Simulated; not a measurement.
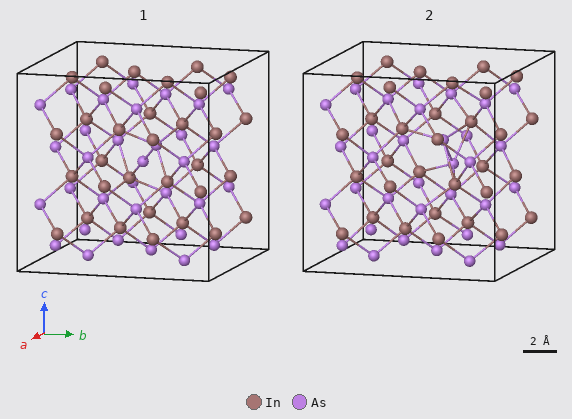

Two geometries of a defect cell of composition In32As33, drawn at one scale. One is the start of a relaxation, the other its converged end. A ball-and-stick model of the cell of the calculation (origin shifted), seen slightly off an axis.

Theory: DFT, PBEsol, PAW, plane waves. Set-up: plane-wave cutoff 420 eV; k-point mesh 1 × 1 × 1; mesh shifted by (0.25, 0.25, 0.25); collinear spin; atoms relaxed in a fixed cell; force threshold 0.03 eV/Å; at most 80 steps.

**Which of the two is the end point?**

Structure 2 is the relaxed one. The atoms of the start lie slightly off their symmetric places, so part of the fall in energy undoes that. An As atom moves most: 1.51 Å along +b. Largest moves by element: As 1.51 Å, In 0.78 Å. The cell stays as it was. Some distances before and after: As–As 3.317 → 4.506 Å, As–In 3.313 → 2.774 Å, As–As 3.633 → 3.219 Å, As–In 2.222 → 2.598 Å. Among the angles between lasting bonds that change: In–As–As 179.4° → 111.9°, As–In–As 88.7° → 119.5°, In–As–As 88.9° → 62.9°. The energy falls by 3.720 eV per cell of the calculation in 12 geometry steps. Largest force component: 3.3 eV/Å at the start, 0.014 eV/Å at the end. The run took 20 s on 1 × NVIDIA GB200 with 8 threads of Arm Neoverse-V2, peak memory 2.4 GiB.
